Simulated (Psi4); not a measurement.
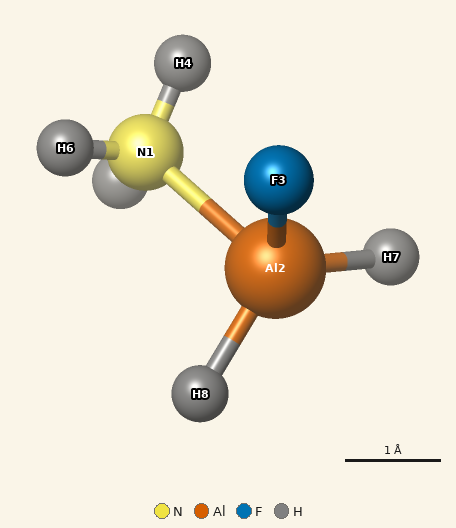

*The structure (ball-and-stick view, seen at a tilt; atoms are numbered from 1 in the order of the input). Sticks mark near contacts.*

Bond lengths as drawn: Al–F 1.66 Å, Al–H 1.54 Å, Al–N 2.08 Å and H–N 1.01 to 1.02 Å.

# Single-point calculation, with input and output: AlNH5F (charge +1)

AlNH5F, charge +1, multiplicity 2, computed with wB97M-V/6-311+G**, UKS (Psi4 1.11).

The geometry is that of the parent species in another charge or spin state. The geometry comes from this level: GFN2-xTB.

The input (job.py)
```python
import psi4

psi4.set_memory('1600 MB')
psi4.set_num_threads(1)
psi4.set_output_file('psi4.out', False)

with open('alfh5n.xyz') as f:
    atoms = ''.join(f.readlines()[2:])
m = psi4.geometry('1 2\n' + atoms + 'symmetry c1')

options = {'basis': '6-311+G**', 'reference': 'uks', 'puream': True, 'e_convergence': 1e-09, 'd_convergence': 1e-08, 'scf_type': 'pk', 'dft_radial_points': 99, 'dft_spherical_points': 590, 'maxiter': 200}
psi4.set_options(options)

E, wfn = psi4.energy("wb97m-v", return_wfn=True)
print(f'wb97m-v energy: {E:.10f} Eh')
for k, v in sorted(psi4.core.scalar_variables().items()):
    print(f'{k:45s} {v:18.10f}')
```

File alfh5n.xyz
```
8
AlFH5N
N     -0.575430     0.776930    -0.227880
Al     0.571270    -0.897700     0.211280
F      1.772400    -0.035390     0.967820
H     -0.008000     1.411570    -0.786860
H     -1.440790     0.594200    -0.725840
H     -0.798560     1.246050     0.648020
H      0.879050    -1.416870    -1.209910
H     -0.399940    -1.678800     1.123360
```

Machine: 1 thread of Intel Xeon @ 3.00GHz (Skylake/Cascade Lake), 12 GiB of memory available, shared host.

Launch command:
```bash
python job.py
```

Output
```
Psi4 1.11 release

   => Loading Basis Set <=

    Name: 6-311+G**
    Role: ORBITAL
    Keyword: BASIS

         ---------------------------------------------------------
                                   SCF
                              UKS Reference
                        1 Threads,   1525 MiB Core
         ---------------------------------------------------------

  ==> Geometry <==

    Molecular point group: c1
    Full point group: C1

    Geometry (in Angstrom), charge = 1, multiplicity = 2:

       Center              X                  Y                   Z               Mass
    ------------   -----------------  -----------------  -----------------  -----------------
         N           -1.179018982987     0.990040492493    -0.534514014766    14.003074004430
         AL          -0.032318982987    -0.684589507507    -0.095354014766    26.981538530000
         F            1.168811017013     0.177720492493     0.661185985234    18.998403162730
         H           -0.611588982987     1.624680492493    -1.093494014766     1.007825032230
         H           -2.044378982987     0.807310492493    -1.032474014766     1.007825032230
         H           -1.402148982987     1.459160492493     0.341385985234     1.007825032230
         H            0.275461017013    -1.203759507507    -1.516544014766     1.007825032230
         H           -1.003528982987    -1.465689507507     0.816725985234     1.007825032230

  Running in c1 symmetry.

  Rotational constants: A =      0.49057  B =      0.21692  C =      0.16505 [cm^-1]
  Rotational constants: A =  14707.05049  B =   6503.15084  C =   4947.95316 [MHz]
  Nuclear repulsion =  113.154960667892112

  Charge       = 1
  Multiplicity = 2
  Electrons    = 33
  Nalpha       = 17
  Nbeta        = 16

  ==> Algorithm <==

  SCF Algorithm Type is PK.
  DIIS enabled.
  MOM disabled.
  Fractional occupation disabled.
  Guess Type is SAD.
  Energy threshold   = 1.00e-09
  Density threshold  = 1.00e-08
  Integral threshold = 1.00e-12

  ==> Primary Basis <==

  Basis Set: 6-311+G**
    Blend: 6-311+G**
    Number of shells: 54
    Number of basis functions: 104
    Number of Cartesian functions: 107
    Spherical Harmonics?: true
    Max angular momentum: 2

  ==> DFT Potential <==

   => LibXC <=

    Version 7.1.2

   => Composite Functional: WB97M-V <=

    wB97M-V Hyb-GGA Exchange-Correlation Functional

    Deriv               =              1
    GGA                 =           TRUE
    Meta                =           TRUE

    Exchange Hybrid     =           TRUE
    MP2 Hybrid          =          FALSE

   => Exchange-Correlation Functionals <=

    1.0000   wB97M-V exchange-correlation functional

   => Exact (HF) Exchange <=

    0.8500            HF,LR [omega = 0.3000]
    0.1500               HF

   => LibXC Density Thresholds  <==

    XC_HYB_MGGA_XC_WB97M_V:  1.00E-13

   => VV10 Non-Local Parameters <=

    VV10 B              =     6.0000E+00
    VV10 C              =     1.0000E-02

   => Molecular Quadrature <=

    Radial Scheme          =       TREUTLER
    Pruning Scheme         =           NONE
    Nuclear Scheme         =       TREUTLER

    Blocking Scheme        =         OCTREE
    BS radius alpha        =              1
    Pruning alpha          =              1
    Radial Points          =             99
    Spherical Points       =            590
    Total Points           =         447533
    Total Blocks           =           3174
    Max Points             =            256
    Max Functions          =            103
    Weights Tolerance      =       1.00E-15

  ==> Integral Setup <==

  Using in-core PK algorithm.
   Calculation information:
      Number of atoms:                   8
      Number of AO shells:              54
      Number of primitives:             93
      Number of atomic orbitals:       107
      Number of basis functions:       104

      Integral cutoff                 1.00e-12
      Number of threads:                 1

  Performing in-core PK
  Using 44725590 doubles for integral storage.
  We computed 998048 shell quartets total.
  Whereas there are 1103355 unique shell quartets.

  Computing range-separated integrals for PK
  We computed 998048 wK shell quartets total.
  Whereas there are 1103355 wK unique shell quartets.

  ==> DiskJK: Disk-Based J/K Matrices <==

    J tasked:                  Yes
    K tasked:                  Yes
    wK tasked:                 Yes
    Omega:               3.000E-01
    Memory [MiB]:              892
    Schwarz Cutoff:          1E-12

  Cached 9.1% of DFT collocation blocks in 0.230 [GiB].

  Minimum eigenvalue in the overlap matrix is 8.5961345075E-04.
  Reciprocal condition number of the overlap matrix is 1.0662223593E-04.
    Using symmetric orthogonalization.

  ==> Pre-Iterations <==

  SCF Guess: Superposition of Atomic Densities via on-the-fly atomic UHF (no occupation information).

   -------------------------
    Irrep   Nso     Nmo
   -------------------------
     A        104     104
   -------------------------
    Total     104     104
   -------------------------

  ==> Iterations <==

                        Total Energy        Delta E     RMS |[F,P]|

   @UKS iter SAD:  -399.19882229010722   -3.99199e+02   0.00000e+00
   @UKS iter   1:  -399.53828217447904   -3.39460e-01   6.79985e-03 ADIIS/DIIS
   @UKS iter   2:  -399.50092845771985    3.73537e-02   7.98733e-03 ADIIS/DIIS
   @UKS iter   3:  -399.72328393816855   -2.22355e-01   1.26352e-03 ADIIS/DIIS
   @UKS iter   4:  -399.72852297835408   -5.23904e-03   3.38026e-04 ADIIS/DIIS
   @UKS iter   5:  -399.72924536297495   -7.22385e-04   8.13155e-05 DIIS
   @UKS iter   6:  -399.72932620478474   -8.08418e-05   3.01613e-05 DIIS
   @UKS iter   7:  -399.72935356167176   -2.73569e-05   1.70165e-05 DIIS
   @UKS iter   8:  -399.72936226461064   -8.70294e-06   6.20196e-06 DIIS
   @UKS iter   9:  -399.72936441451708   -2.14991e-06   2.41613e-06 DIIS
   @UKS iter  10:  -399.72936468758274   -2.73066e-07   6.51891e-07 DIIS
   @UKS iter  11:  -399.72936469728813   -9.70539e-09   8.09165e-08 DIIS
   @UKS iter  12:  -399.72936469742649   -1.38357e-10   1.97964e-08 DIIS
   @UKS iter  13:  -399.72936469743252   -6.02540e-12   4.98555e-09 DIIS
  Energy and wave function converged.

  ==> Post-Iterations <==

   Electrons on quadrature grid:
      Nalpha   =   17.0000007158 ; deviation = 7.158e-07
      Nbeta    =   16.0000004509 ; deviation = 4.509e-07
      Ntotal   =   33.0000011667 ; deviation = 1.167e-06

   @Spin Contamination Metric:   1.448895380E-02
   @S^2 Expected:                7.500000000E-01
   @S^2 Observed:                7.644889538E-01
   @S   Expected:                5.000000000E-01
   @S   Observed:                5.000000000E-01

    Orbital Energies [Eh]
    ---------------------

    Alpha Occupied:

       1A    -56.550926     2A    -25.058573     3A    -14.763560
       4A     -4.537413     5A     -3.053849     6A     -3.050956
       7A     -3.049678     8A     -1.469886     9A     -1.255879
      10A     -0.844751    11A     -0.843915    12A     -0.822104
      13A     -0.728890    14A     -0.727968    15A     -0.720964
      16A     -0.684279    17A     -0.676193

    Alpha Virtual:

      18A     -0.149397    19A     -0.124912    20A     -0.109691
      21A     -0.089226    22A     -0.088657    23A     -0.054543
      24A     -0.037956    25A     -0.030149    26A     -0.023801
      27A     -0.012356    28A     -0.001089    29A      0.009773
      30A      0.022577    31A      0.038848    32A      0.068525
      33A      0.099520    34A      0.115965    35A      0.152600
      36A      0.182237    37A      0.200567    38A      0.207146
      39A      0.211489    40A      0.244630    41A      0.274736
      42A      0.281123    43A      0.299861    44A      0.357145
      45A      0.386556    46A      0.432431    47A      0.479087
      48A      0.530223    49A      0.570199    50A      0.597354
      51A      0.622914    52A      0.635861    53A      0.643856
      54A      0.648505    55A      0.712528    56A      0.767669
      57A      0.992834    58A      1.015453    59A      1.067136
      60A      1.155616    61A      1.267175    62A      1.283654
      63A      1.290329    64A      1.336589    65A      1.346269
      66A      1.366840    67A      1.398166    68A      1.599739
      69A      1.613823    70A      1.641840    71A      1.739667
      72A      1.762720    73A      1.781693    74A      1.804691
      75A      1.959018    76A      2.121099    77A      2.265530
      78A      2.315161    79A      2.383005    80A      2.393204
      81A      2.484657    82A      2.506387    83A      2.516039
      84A      2.707268    85A      2.870436    86A      2.872810
      87A      3.739881    88A      3.745051    89A      3.793614
      90A      3.801200    91A      3.975238    92A      4.018000
      93A      4.343307    94A      4.551832    95A      4.568547
      96A      6.322794    97A      6.337627    98A      6.362109
      99A      8.056717   100A      8.190061   101A      8.261855
     102A     35.803710   103A     67.309657   104A    121.035805

    Beta Occupied:

       1A    -56.550384     2A    -25.055968     3A    -14.763786
       4A     -4.536895     5A     -3.050793     6A     -3.049839
       7A     -3.049789     8A     -1.464138     9A     -1.255977
      10A     -0.844784    11A     -0.842547    12A     -0.791827
      13A     -0.724880    14A     -0.698612    15A     -0.694861
      16A     -0.647586

    Beta Virtual:

      17A     -0.397162    18A     -0.147847    19A     -0.121751
      20A     -0.102043    21A     -0.087845    22A     -0.077280
      23A     -0.052581    24A     -0.036613    25A     -0.025429
      26A     -0.019534    27A     -0.002735    28A      0.004154
      29A      0.015130    30A      0.022900    31A      0.042143
      32A      0.072482    33A      0.101372    34A      0.118182
      35A      0.152648    36A      0.184534    37A      0.202541
      38A      0.213573    39A      0.215195    40A      0.257215
      41A      0.281422    42A      0.283460    43A      0.313128
      44A      0.357050    45A      0.392979    46A      0.437623
      47A      0.479703    48A      0.557808    49A      0.578098
      50A      0.604315    51A      0.624521    52A      0.633904
      53A      0.651045    54A      0.658685    55A      0.716691
      56A      0.774043    57A      0.999970    58A      1.025485
      59A      1.069552    60A      1.206917    61A      1.280318
      62A      1.308224    63A      1.343681    64A      1.359886
      65A      1.389691    66A      1.402009    67A      1.464988
      68A      1.605073    69A      1.616924    70A      1.692183
      71A      1.767338    72A      1.767751    73A      1.793607
      74A      1.912059    75A      1.969767    76A      2.122921
      77A      2.346497    78A      2.366930    79A      2.450708
      80A      2.477387    81A      2.488291    82A      2.525924
      83A      2.562065    84A      2.707311    85A      2.870412
      86A      2.872511    87A      3.747952    88A      3.752801
      89A      3.795704    90A      3.809356    91A      3.974752
      92A      4.022288    93A      4.344057    94A      4.551653
      95A      4.568171    96A      6.336222    97A      6.340372
      98A      6.365005    99A      8.057159   100A      8.196185
     101A      8.262312   102A     35.803466   103A     67.311843
     104A    121.036317

    Final Occupation by Irrep:
              A
    DOCC [    16 ]
    SOCC [     1 ]
    NA   [    17 ]
    NB   [    16 ]

  @UKS Final Energy:  -399.72936469743252

   => Energetics <=

    Nuclear Repulsion Energy =            113.1549606678921123
    One-Electron Energy =                -771.5369459888524943
    Two-Electron Energy =                 286.3251066952063866
    DFT Exchange-Correlation Energy =     -27.8101077097985225
    Empirical Dispersion Energy =           0.0000000000000000
    VV10 Nonlocal Energy =                  0.1376216381200205
    Total Energy =                       -399.7293646974325156

  UHF NO Occupations:
  HONO-2 :   15  A 1.9995703
  HONO-1 :   16  A 1.9931856
  HONO-0 :   17  A 1.0000000
  LUNO+0 :   18  A 0.0068144
  LUNO+1 :   19  A 0.0004297
  LUNO+2 :   20  A 0.0000137
  LUNO+3 :   21  A 0.0000040

Computation Completed

Properties will be evaluated at   0.000000,   0.000000,   0.000000 [a0]

Properties computed using the SCF density matrix

 Multipole Moments:

 ------------------------------------------------------------------------------------
     Multipole            Electronic (a.u.)      Nuclear  (a.u.)        Total (a.u.)
 ------------------------------------------------------------------------------------

 L = 1.  Multiply by 2.5417464519 to convert [e a0] to [Debye]
 Dipole X            :          3.5638606           -5.5561074           -1.9922468
 Dipole Y            :         -1.8782959            1.6096815           -0.2686144
 Dipole Z            :          1.7416977           -2.8627962           -1.1210985
 Magnitude           :                                                    2.3017521

 ------------------------------------------------------------------------------------

	total time  =        246 seconds =       4.10 minutes
```

Standard output
```
wb97m-v energy: -399.7293646974 Eh
CURRENT ENERGY                                   -399.7293646974
CURRENT REFERENCE ENERGY                         -399.7293646974
DD SOLVATION ENERGY                                 0.0000000000
DFT FUNCTIONAL TOTAL ENERGY                      -399.7293646974
DFT TOTAL ENERGY                                 -399.7293646974
DFT VV10 ENERGY                                     0.1376216381
DFT XC ENERGY                                     -27.8101077098
GRID ELECTRONS ALPHA                               17.0000007158
GRID ELECTRONS BETA                                16.0000004509
GRID ELECTRONS TOTAL                               33.0000011667
NUCLEAR REPULSION ENERGY                          113.1549606679
ONE-ELECTRON ENERGY                              -771.5369459889
PCM POLARIZATION ENERGY                             0.0000000000
PE ENERGY                                           0.0000000000
SCF ITERATION ENERGY                             -399.7293646974
SCF ITERATIONS                                     13.0000000000
SCF TOTAL ENERGY                                 -399.7293646974
TWO-ELECTRON ENERGY                               286.3251066952
XC GRID RADIAL POINTS                              99.0000000000
XC GRID SPHERICAL POINTS                          590.0000000000
XC GRID TOTAL POINTS                           447533.0000000000
```

Key numbers

```json
{"quantity": "outcome", "value": "converged"}
{"quantity": "total energy", "value": "−399.729365 hartree"}
{"quantity": "basis functions", "value": "104"}
{"quantity": "⟨S²⟩", "value": "0.764"}
{"quantity": "wall time", "value": "4.1 min"}
{"quantity": "peak memory", "value": "0.83 GiB"}
```
